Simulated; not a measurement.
# SiNH2 (quartet): trial inputs and their diagnosis at distance Si1–N2 = 6.345 Å

2 inputs are run for SiNH2 (quartet) as typed; the log has to tell whether the result can be used and what must change.

Program: an electronic-structure code, Gaussian basis. Level of theory: the settings change from run to run. These are calculated values, not measurements.

19 further runs of the same task are left out: 1 for a mislabelled method, 10 that didn't finish, 8 set aside as unsound or not needed.

## (1) The system

The geometry derives from a PBE0/def2-TZVP stationary point (not a proven minimum). One bond is set to the value named and the two fragments are kept rigid.

4 atoms, charge 0, spin multiplicity 4.

Atoms are counted from 1 here; the program's logs count them from 0.

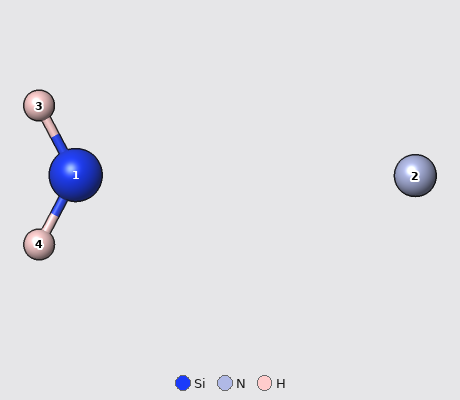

The structure; silicon blue, nitrogen light blue, hydrogen pink; atoms are numbered from 1 in the order of the file.

As a file:

```xyz
4
H2NSi
Si    0.00000    0.00000    1.24460
N     0.00000    0.00000   -5.10040
H     0.00000    1.30196    1.92790
H     0.00000   -1.30196    1.92790
```

## (2) Try 1

in.yaml

```yaml
crystal:
  periodic: [false, false, false]
  atoms:
    - {symbol: Si, position_ang: [0.000000, 0.000000, 1.244597]}
    - {symbol: N, position_ang: [0.000000, 0.000000, -5.100402]}
    - {symbol: H, position_ang: [0.000000, 1.301958, 1.927902]}
    - {symbol: H, position_ang: [0.000000, -1.301958, 1.927902]}
basis:
  gaussian: {orbitals: cc-pVDZ, fitting: {mean_field: def2-universal-jkfit}}
magnetization: {spin_polarized: false, initial_magnetization: 3}
correlation: {method: qcisd_t, electrons: outside_noble_gas}
```

Command:

```bash
> dft run in.yaml --threads 1 --pin off --events-out ev --progress --plain --max-ram 2393MiB
```

What it wrote:

```text
Error: YAML parse error: error: line 11 column 23: unknown variant `qcisd_t`, expected one of mp2, rpa, ccsd, ccsd_t, bccd, bccd_t, ccsdt, ccsdt_q, ccsdt_q_b, ccsdtq, fci, sc_nevpt2, fic_nevpt4_sd, fic_mrcisd_q, fic_mrcisd_q_relaxed
  --> <input>:11:23
   |
 9 |   gaussian: {orbitals: cc-pVDZ, fitting: {mean_field: def2-universal-jkfit}}
10 | magnetization: {spin_polarized: false, initial_magnetization: 3}
11 | correlation: {method: qcisd_t, electrons: outside_noble_gas}
   |                       ^ unknown variant `qcisd_t`, expected one of mp2, rpa, ccsd, ccsd_t, bccd, bccd_t, ccsdt, ccsdt_q, ccsdt_q_b, ccsdtq, fci, sc_nevpt2, fic_nevpt4_sd, fic_mrcisd_q, fic_mrcisd_q_relaxed
```

Wall time 0.03 s (1 thread of Intel Xeon 6975P-C, shared host).

**Diagnosis.** The run was refused. The method's name isn't one that the program knows. Fix: name one from the list in the message.

## (3) Try 2

in.yaml

```yaml
crystal:
  periodic: [false, false, false]
  atoms:
    - {symbol: Si, position_ang: [0.000000, 0.000000, 1.244597]}
    - {symbol: N, position_ang: [0.000000, 0.000000, -5.100402]}
    - {symbol: H, position_ang: [0.000000, 1.301958, 1.927902]}
    - {symbol: H, position_ang: [0.000000, -1.301958, 1.927902]}
basis:
  gaussian: {orbitals: def2-SVP}
magnetization: {spin_polarized: false, initial_magnetization: 4}
hamiltonian: {xc: {name: PBE0}}
correlation: {method: bccd, electrons: all}
```

Same command.

What it wrote:

```text
Error: a molecule whose nuclei and cores have a total charge of 23 cannot have a net charge of 0 together with 4 unpaired electrons
```

Run time: 0.03 s. Hardware: 1 thread of Intel Xeon 6975P-C, shared host.

What is wrong: The run was refused. The number of unpaired electrons doesn't fit the electron count. To mend it, make charge and initial_magnetization agree.

## (4) Summary

```tsv
try	level	ended	cause	time
1	'qcisd_t'/cc-pVDZ	refused	the method's name isn't one that the program knows	0.03 s
2	BCCD/def2-SVP	refused	the number of unpaired electrons doesn't fit the electron count	0.03 s
```

2 refused.
